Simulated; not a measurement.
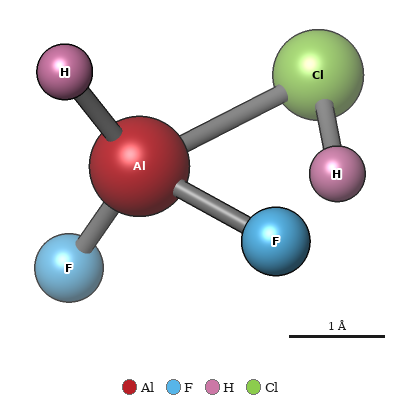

*The starting structure (ball-and-stick view, seen at a tilt). Sticks mark near contacts.*

Bond lengths as drawn: Al–Cl 2.37 Å, Al–F 1.67 to 1.82 Å, Al–H 1.55 Å and Cl–H 1.52 Å.

AlH₂ClF₂: molecular dynamics (part 1 of 3)

System: AlH₂ClF₂.
Method: RKS B3LYP-D4/def2-SVPD.

It belongs to a series of runs on one base structure; here: dynamics from the highest image of the converged band.

### Input file
```yaml
crystal:
  periodic: [false, false, false]
  atoms:
    - { symbol: Al, position_ang: [0.039711, -0.226102, -0.006784] }
    - { symbol: F, position_ang: [-0.00102, 0.012345, 1.798692] }
    - { symbol: H, position_ang: [1.365566, 0.197766, -0.697818] }
    - { symbol: F, position_ang: [-1.471501, 0.063455, -0.666073] }
    - { symbol: Cl, position_ang: [0.086677, -2.420402, 0.88545] }
    - { symbol: H, position_ang: [0.026867, -1.227862, 1.821733] }
basis:
  gaussian: { orbitals: def2-SVPD }
hamiltonian:
  xc: b3lyp
  dispersion: d4
md:
  timestep: 0.5
  n_steps: 200
  ensemble: nve
  temperature: 100.0
  initial_velocities: maxwell_boltzmann
  seed: 6274
```

Launch command:
```bash
dft run input.yaml --threads 4 --pin off --max-ram 5120MiB --backend cpu --events-out ev --progress --plain --runs-dir out
```

### Output
```
Engine: dft, aarch64-unknown-linux-gnu
Functional definition: B3LYP
  parameter a0 = 0.2
  parameter ax = 0.72
  parameter ac = 0.81
  exchange = (1 - a0 - ax)*slater_x + ax*b88_x + a0*exact_x
  correlation = (1 - ac)*vwn_rpa_c + ac*lyp_c
1012 factors; their error is unknown
mean field evaluation 1: about -24577.5974 eV, gradient 4.9e1 eV
mean field evaluation 2: about -24568.6529 eV, gradient 9.2e1 eV
mean field evaluation 4: about -24581.3006 eV, gradient 2.6e0 eV
mean field evaluation 8: about -24581.3119 eV, gradient 3.2e-2 eV
mean field evaluation 16: about -24581.4395 eV, gradient 2.9e-5 eV
mean field -24581.43950167 eV, -903.3512397882 hartree, gradient 2.9e-5 eV, S^2 0.000000; 0 other end points of the search recorded, 0 dependent functions left out
the calculation of the forces begins
reference -24581.43976398 eV, -903.3512494278 hartree; 25, 25 occupied and 88, 88 virtual orbitals, 1012 factors
md step     0: t =     0.00 fs  T =   100.0 K  F+E_penalty+E_count = -24581.60779562 eV  E_kin = 0.051704 eV  conserved = -24581.55609162 eV  (28 SCF iters)
these checks for a lower state are left out or cut short: starts, cluster_reference, orbital_swaps, neighbouring_geometries, increment
1012 factors; their error is unknown
mean field -24581.43946262 eV, -903.3512383534 hartree, gradient 1.4e-5 eV, S^2 0.000000; 0 other end points of the search recorded, 0 dependent functions left out
the calculation of the forces begins
reference -24581.43972495 eV, -903.3512479935 hartree; 25, 25 occupied and 88, 88 virtual orbitals, 1012 factors
md step     1: t =     0.50 fs  T =    99.9 K  F+E_penalty+E_count = -24581.60775674 eV  E_kin = 0.051666 eV  conserved = -24581.55609110 eV  (35 SCF iters)
[... from here on the SCF iterations and repeated set-up lines of each step are left out, up to the last step ...]
md step     2: t =     1.00 fs  T =    99.4 K  F+E_penalty+E_count = -24581.60749124 eV  E_kin = 0.051401 eV  conserved = -24581.55609022 eV  (34 SCF iters)
md step     3: t =     1.50 fs  T =    98.5 K  F+E_penalty+E_count = -24581.60701320 eV  E_kin = 0.050924 eV  conserved = -24581.55608887 eV  (34 SCF iters)
md step     4: t =     2.00 fs  T =    97.2 K  F+E_penalty+E_count = -24581.60634318 eV  E_kin = 0.050256 eV  conserved = -24581.55608721 eV  (34 SCF iters)
md step     5: t =     2.50 fs  T =    95.6 K  F+E_penalty+E_count = -24581.60550660 eV  E_kin = 0.049421 eV  conserved = -24581.55608536 eV  (34 SCF iters)
md step     6: t =     3.00 fs  T =    93.7 K  F+E_penalty+E_count = -24581.60453230 eV  E_kin = 0.048449 eV  conserved = -24581.55608341 eV  (34 SCF iters)
md step     7: t =     3.50 fs  T =    91.6 K  F+E_penalty+E_count = -24581.60345104 eV  E_kin = 0.047370 eV  conserved = -24581.55608140 eV  (35 SCF iters)
md step     8: t =     4.00 fs  T =    89.4 K  F+E_penalty+E_count = -24581.60229437 eV  E_kin = 0.046215 eV  conserved = -24581.55607961 eV  (34 SCF iters)
md step     9: t =     4.50 fs  T =    87.1 K  F+E_penalty+E_count = -24581.60109287 eV  E_kin = 0.045015 eV  conserved = -24581.55607773 eV  (35 SCF iters)
md step    10: t =     5.00 fs  T =    84.7 K  F+E_penalty+E_count = -24581.59987649 eV  E_kin = 0.043801 eV  conserved = -24581.55607596 eV  (35 SCF iters)
md step    11: t =     5.50 fs  T =    82.4 K  F+E_penalty+E_count = -24581.59867352 eV  E_kin = 0.042599 eV  conserved = -24581.55607428 eV  (35 SCF iters)
md step    12: t =     6.00 fs  T =    80.1 K  F+E_penalty+E_count = -24581.59751091 eV  E_kin = 0.041438 eV  conserved = -24581.55607269 eV  (35 SCF iters)
md step    13: t =     6.50 fs  T =    78.0 K  F+E_penalty+E_count = -24581.59641449 eV  E_kin = 0.040343 eV  conserved = -24581.55607115 eV  (34 SCF iters)
md step    14: t =     7.00 fs  T =    76.1 K  F+E_penalty+E_count = -24581.59540942 eV  E_kin = 0.039340 eV  conserved = -24581.55606963 eV  (34 SCF iters)
md step    15: t =     7.50 fs  T =    74.4 K  F+E_penalty+E_count = -24581.59452075 eV  E_kin = 0.038453 eV  conserved = -24581.55606822 eV  (34 SCF iters)
md step    16: t =     8.00 fs  T =    72.9 K  F+E_penalty+E_count = -24581.59377313 eV  E_kin = 0.037706 eV  conserved = -24581.55606675 eV  (29 SCF iters)
md step    17: t =     8.50 fs  T =    71.8 K  F+E_penalty+E_count = -24581.59319143 eV  E_kin = 0.037126 eV  conserved = -24581.55606533 eV  (33 SCF iters)
md step    18: t =     9.00 fs  T =    71.1 K  F+E_penalty+E_count = -24581.59279996 eV  E_kin = 0.036736 eV  conserved = -24581.55606396 eV  (33 SCF iters)
md step    19: t =     9.50 fs  T =    70.7 K  F+E_penalty+E_count = -24581.59262186 eV  E_kin = 0.036559 eV  conserved = -24581.55606256 eV  (32 SCF iters)
md step    20: t =    10.00 fs  T =    70.8 K  F+E_penalty+E_count = -24581.59267893 eV  E_kin = 0.036617 eV  conserved = -24581.55606155 eV  (32 SCF iters)
md step    21: t =    10.50 fs  T =    71.4 K  F+E_penalty+E_count = -24581.59298976 eV  E_kin = 0.036929 eV  conserved = -24581.55606100 eV  (32 SCF iters)
md step    22: t =    11.00 fs  T =    72.5 K  F+E_penalty+E_count = -24581.59356873 eV  E_kin = 0.037508 eV  conserved = -24581.55606056 eV  (32 SCF iters)
md step    23: t =    11.50 fs  T =    74.2 K  F+E_penalty+E_count = -24581.59442627 eV  E_kin = 0.038366 eV  conserved = -24581.55606045 eV  (32 SCF iters)
md step    24: t =    12.00 fs  T =    76.4 K  F+E_penalty+E_count = -24581.59556759 eV  E_kin = 0.039507 eV  conserved = -24581.55606073 eV  (32 SCF iters)
md step    25: t =    12.50 fs  T =    79.2 K  F+E_penalty+E_count = -24581.59699251 eV  E_kin = 0.040931 eV  conserved = -24581.55606129 eV  (32 SCF iters)
md step    26: t =    13.00 fs  T =    82.5 K  F+E_penalty+E_count = -24581.59869601 eV  E_kin = 0.042634 eV  conserved = -24581.55606213 eV  (32 SCF iters)
md step    27: t =    13.50 fs  T =    86.3 K  F+E_penalty+E_count = -24581.60066853 eV  E_kin = 0.044605 eV  conserved = -24581.55606319 eV  (32 SCF iters)
md step    28: t =    14.00 fs  T =    90.6 K  F+E_penalty+E_count = -24581.60289697 eV  E_kin = 0.046833 eV  conserved = -24581.55606443 eV  (32 SCF iters)
md step    29: t =    14.50 fs  T =    95.4 K  F+E_penalty+E_count = -24581.60536551 eV  E_kin = 0.049300 eV  conserved = -24581.55606574 eV  (32 SCF iters)
md step    30: t =    15.00 fs  T =   100.6 K  F+E_penalty+E_count = -24581.60805671 eV  E_kin = 0.051990 eV  conserved = -24581.55606710 eV  (33 SCF iters)
md step    31: t =    15.50 fs  T =   106.1 K  F+E_penalty+E_count = -24581.61095237 eV  E_kin = 0.054884 eV  conserved = -24581.55606866 eV  (32 SCF iters)
md step    32: t =    16.00 fs  T =   112.1 K  F+E_penalty+E_count = -24581.61403314 eV  E_kin = 0.057963 eV  conserved = -24581.55607003 eV  (33 SCF iters)
md step    33: t =    16.50 fs  T =   118.4 K  F+E_penalty+E_count = -24581.61727975 eV  E_kin = 0.061208 eV  conserved = -24581.55607141 eV  (33 SCF iters)
md step    34: t =    17.00 fs  T =   124.9 K  F+E_penalty+E_count = -24581.62067187 eV  E_kin = 0.064599 eV  conserved = -24581.55607287 eV  (29 SCF iters)
md step    35: t =    17.50 fs  T =   131.7 K  F+E_penalty+E_count = -24581.62418753 eV  E_kin = 0.068113 eV  conserved = -24581.55607447 eV  (33 SCF iters)
md step    36: t =    18.00 fs  T =   138.7 K  F+E_penalty+E_count = -24581.62780241 eV  E_kin = 0.071726 eV  conserved = -24581.55607624 eV  (33 SCF iters)
md step    37: t =    18.50 fs  T =   145.9 K  F+E_penalty+E_count = -24581.63148914 eV  E_kin = 0.075411 eV  conserved = -24581.55607820 eV  (33 SCF iters)
md step    38: t =    19.00 fs  T =   153.1 K  F+E_penalty+E_count = -24581.63521709 eV  E_kin = 0.079137 eV  conserved = -24581.55608032 eV  (33 SCF iters)
md step    39: t =    19.50 fs  T =   160.3 K  F+E_penalty+E_count = -24581.63895279 eV  E_kin = 0.082870 eV  conserved = -24581.55608256 eV  (32 SCF iters)
md step    40: t =    20.00 fs  T =   167.4 K  F+E_penalty+E_count = -24581.64266083 eV  E_kin = 0.086576 eV  conserved = -24581.55608484 eV  (32 SCF iters)
md step    41: t =    20.50 fs  T =   174.5 K  F+E_penalty+E_count = -24581.64630564 eV  E_kin = 0.090219 eV  conserved = -24581.55608702 eV  (32 SCF iters)
md step    42: t =    21.00 fs  T =   181.3 K  F+E_penalty+E_count = -24581.64985363 eV  E_kin = 0.093765 eV  conserved = -24581.55608901 eV  (32 SCF iters)
md step    43: t =    21.50 fs  T =   188.0 K  F+E_penalty+E_count = -24581.65327527 eV  E_kin = 0.097185 eV  conserved = -24581.55609056 eV  (32 SCF iters)
md step    44: t =    22.00 fs  T =   194.3 K  F+E_penalty+E_count = -24581.65654751 eV  E_kin = 0.100456 eV  conserved = -24581.55609164 eV  (32 SCF iters)
md step    45: t =    22.50 fs  T =   200.3 K  F+E_penalty+E_count = -24581.65965501 eV  E_kin = 0.103563 eV  conserved = -24581.55609221 eV  (32 SCF iters)
md step    46: t =    23.00 fs  T =   206.0 K  F+E_penalty+E_count = -24581.66259092 eV  E_kin = 0.106498 eV  conserved = -24581.55609243 eV  (33 SCF iters)
md step    47: t =    23.50 fs  T =   211.3 K  F+E_penalty+E_count = -24581.66535601 eV  E_kin = 0.109264 eV  conserved = -24581.55609212 eV  (32 SCF iters)
md step    48: t =    24.00 fs  T =   216.4 K  F+E_penalty+E_count = -24581.66795799 eV  E_kin = 0.111866 eV  conserved = -24581.55609154 eV  (32 SCF iters)
md step    49: t =    24.50 fs  T =   221.1 K  F+E_penalty+E_count = -24581.67040883 eV  E_kin = 0.114318 eV  conserved = -24581.55609067 eV  (32 SCF iters)
md step    50: t =    25.00 fs  T =   225.6 K  F+E_penalty+E_count = -24581.67272309 eV  E_kin = 0.116633 eV  conserved = -24581.55609004 eV  (33 SCF iters)
md step    51: t =    25.50 fs  T =   229.8 K  F+E_penalty+E_count = -24581.67491451 eV  E_kin = 0.118825 eV  conserved = -24581.55608957 eV  (32 SCF iters)
md step    52: t =    26.00 fs  T =   233.8 K  F+E_penalty+E_count = -24581.67699493 eV  E_kin = 0.120906 eV  conserved = -24581.55608914 eV  (28 SCF iters)
md step    53: t =    26.50 fs  T =   237.7 K  F+E_penalty+E_count = -24581.67897407 eV  E_kin = 0.122885 eV  conserved = -24581.55608897 eV  (32 SCF iters)
md step    54: t =    27.00 fs  T =   241.3 K  F+E_penalty+E_count = -24581.68085947 eV  E_kin = 0.124770 eV  conserved = -24581.55608906 eV  (32 SCF iters)
md step    55: t =    27.50 fs  T =   244.8 K  F+E_penalty+E_count = -24581.68265782 eV  E_kin = 0.126569 eV  conserved = -24581.55608894 eV  (32 SCF iters)
md step    56: t =    28.00 fs  T =   248.1 K  F+E_penalty+E_count = -24581.68437800 eV  E_kin = 0.128290 eV  conserved = -24581.55608841 eV  (31 SCF iters)
md step    57: t =    28.50 fs  T =   251.3 K  F+E_penalty+E_count = -24581.68603319 eV  E_kin = 0.129946 eV  conserved = -24581.55608751 eV  (32 SCF iters)
md step    58: t =    29.00 fs  T =   254.4 K  F+E_penalty+E_count = -24581.68764196 eV  E_kin = 0.131556 eV  conserved = -24581.55608621 eV  (31 SCF iters)
md step    59: t =    29.50 fs  T =   257.5 K  F+E_penalty+E_count = -24581.68922858 eV  E_kin = 0.133144 eV  conserved = -24581.55608499 eV  (31 SCF iters)
md step    60: t =    30.00 fs  T =   260.6 K  F+E_penalty+E_count = -24581.69081976 eV  E_kin = 0.134736 eV  conserved = -24581.55608350 eV  (32 SCF iters)
md step    61: t =    30.50 fs  T =   263.7 K  F+E_penalty+E_count = -24581.69244244 eV  E_kin = 0.136360 eV  conserved = -24581.55608224 eV  (32 SCF iters)
md step    62: t =    31.00 fs  T =   267.0 K  F+E_penalty+E_count = -24581.69411826 eV  E_kin = 0.138037 eV  conserved = -24581.55608157 eV  (32 SCF iters)
md step    63: t =    31.50 fs  T =   270.3 K  F+E_penalty+E_count = -24581.69585923 eV  E_kin = 0.139778 eV  conserved = -24581.55608166 eV  (32 SCF iters)
md step    64: t =    32.00 fs  T =   273.8 K  F+E_penalty+E_count = -24581.69766515 eV  E_kin = 0.141583 eV  conserved = -24581.55608252 eV  (32 SCF iters)
md step    65: t =    32.50 fs  T =   277.4 K  F+E_penalty+E_count = -24581.69952377 eV  E_kin = 0.143440 eV  conserved = -24581.55608396 eV  (33 SCF iters)
md step    66: t =    33.00 fs  T =   281.1 K  F+E_penalty+E_count = -24581.70141418 eV  E_kin = 0.145328 eV  conserved = -24581.55608582 eV  (33 SCF iters)
md step    67: t =    33.50 fs  T =   284.7 K  F+E_penalty+E_count = -24581.70331180 eV  E_kin = 0.147225 eV  conserved = -24581.55608730 eV  (32 SCF iters)
md step    68: t =    34.00 fs  T =   288.4 K  F+E_penalty+E_count = -24581.70519632 eV  E_kin = 0.149108 eV  conserved = -24581.55608812 eV  (32 SCF iters)
md step    69: t =    34.50 fs  T =   292.0 K  F+E_penalty+E_count = -24581.70705731 eV  E_kin = 0.150969 eV  conserved = -24581.55608808 eV  (32 SCF iters)
md step    70: t =    35.00 fs  T =   295.5 K  F+E_penalty+E_count = -24581.70889806 eV  E_kin = 0.152811 eV  conserved = -24581.55608712 eV  (28 SCF iters)
md step    71: t =    35.50 fs  T =   299.1 K  F+E_penalty+E_count = -24581.71073617 eV  E_kin = 0.154651 eV  conserved = -24581.55608548 eV  (32 SCF iters)
md step    72: t =    36.00 fs  T =   302.7 K  F+E_penalty+E_count = -24581.71260015 eV  E_kin = 0.156517 eV  conserved = -24581.55608353 eV  (32 SCF iters)
md step    73: t =    36.50 fs  T =   306.4 K  F+E_penalty+E_count = -24581.71452345 eV  E_kin = 0.158442 eV  conserved = -24581.55608175 eV  (32 SCF iters)
md step    74: t =    37.00 fs  T =   310.3 K  F+E_penalty+E_count = -24581.71653681 eV  E_kin = 0.160456 eV  conserved = -24581.55608054 eV  (32 SCF iters)
md step    75: t =    37.50 fs  T =   314.4 K  F+E_penalty+E_count = -24581.71866127 eV  E_kin = 0.162581 eV  conserved = -24581.55608024 eV  (32 SCF iters)
md step    76: t =    38.00 fs  T =   318.8 K  F+E_penalty+E_count = -24581.72090306 eV  E_kin = 0.164822 eV  conserved = -24581.55608095 eV  (32 SCF iters)
md step    77: t =    38.50 fs  T =   323.3 K  F+E_penalty+E_count = -24581.72325198 eV  E_kin = 0.167169 eV  conserved = -24581.55608251 eV  (33 SCF iters)
md step    78: t =    39.00 fs  T =   328.0 K  F+E_penalty+E_count = -24581.72568369 eV  E_kin = 0.169599 eV  conserved = -24581.55608457 eV  (32 SCF iters)
md step    79: t =    39.50 fs  T =   332.8 K  F+E_penalty+E_count = -24581.72816533 eV  E_kin = 0.172079 eV  conserved = -24581.55608662 eV  (33 SCF iters, 3 dispersion substeps)
md step    80: t =    40.00 fs  T =   337.6 K  F+E_penalty+E_count = -24581.73066352 eV  E_kin = 0.174575 eV  conserved = -24581.55608814 eV  (32 SCF iters, 3 dispersion substeps)
md step    81: t =    40.50 fs  T =   342.5 K  F+E_penalty+E_count = -24581.73315233 eV  E_kin = 0.177064 eV  conserved = -24581.55608877 eV  (32 SCF iters, 3 dispersion substeps)
md step    82: t =    41.00 fs  T =   347.2 K  F+E_penalty+E_count = -24581.73561956 eV  E_kin = 0.179531 eV  conserved = -24581.55608836 eV  (33 SCF iters, 3 dispersion substeps)
md step    83: t =    41.50 fs  T =   352.0 K  F+E_penalty+E_count = -24581.73806887 eV  E_kin = 0.181982 eV  conserved = -24581.55608684 eV  (32 SCF iters, 3 dispersion substeps)
md step    84: t =    42.00 fs  T =   356.7 K  F+E_penalty+E_count = -24581.74051860 eV  E_kin = 0.184434 eV  conserved = -24581.55608501 eV  (32 SCF iters, 3 dispersion substeps)
md step    85: t =    42.50 fs  T =   361.5 K  F+E_penalty+E_count = -24581.74299423 eV  E_kin = 0.186911 eV  conserved = -24581.55608330 eV  (32 SCF iters, 3 dispersion substeps)
md step    86: t =    43.00 fs  T =   366.4 K  F+E_penalty+E_count = -24581.74552013 eV  E_kin = 0.189438 eV  conserved = -24581.55608227 eV  (32 SCF iters, 3 dispersion substeps)
md step    87: t =    43.50 fs  T =   371.4 K  F+E_penalty+E_count = -24581.74811053 eV  E_kin = 0.192028 eV  conserved = -24581.55608233 eV  (32 SCF iters, 3 dispersion substeps)
md step    88: t =    44.00 fs  T =   376.5 K  F+E_penalty+E_count = -24581.75076319 eV  E_kin = 0.194680 eV  conserved = -24581.55608359 eV  (27 SCF iters, 3 dispersion substeps)
md step    89: t =    44.50 fs  T =   381.7 K  F+E_penalty+E_count = -24581.75345780 eV  E_kin = 0.197372 eV  conserved = -24581.55608584 eV  (32 SCF iters, 3 dispersion substeps)
md step    90: t =    45.00 fs  T =   387.0 K  F+E_penalty+E_count = -24581.75615948 eV  E_kin = 0.200071 eV  conserved = -24581.55608858 eV  (33 SCF iters, 3 dispersion substeps)
md step    91: t =    45.50 fs  T =   392.1 K  F+E_penalty+E_count = -24581.75882634 eV  E_kin = 0.202735 eV  conserved = -24581.55609114 eV  (33 SCF iters, 3 dispersion substeps)
md step    92: t =    46.00 fs  T =   397.1 K  F+E_penalty+E_count = -24581.76141906 eV  E_kin = 0.205326 eV  conserved = -24581.55609305 eV  (32 SCF iters, 3 dispersion substeps)
md step    93: t =    46.50 fs  T =   401.9 K  F+E_penalty+E_count = -24581.76390896 eV  E_kin = 0.207815 eV  conserved = -24581.55609404 eV  (32 SCF iters, 3 dispersion substeps)
md step    94: t =    47.00 fs  T =   406.5 K  F+E_penalty+E_count = -24581.76628268 eV  E_kin = 0.210189 eV  conserved = -24581.55609392 eV  (32 SCF iters, 3 dispersion substeps)
```

Timing: the B3LYP-D4/def2-SVPD dynamics run behind this (6 atoms in its input) needed 4.5 min (wall time) on 4 threads of Arm Neoverse V1, with a peak memory of 0.27 GiB. The host was shared with other jobs. The program was a development build.
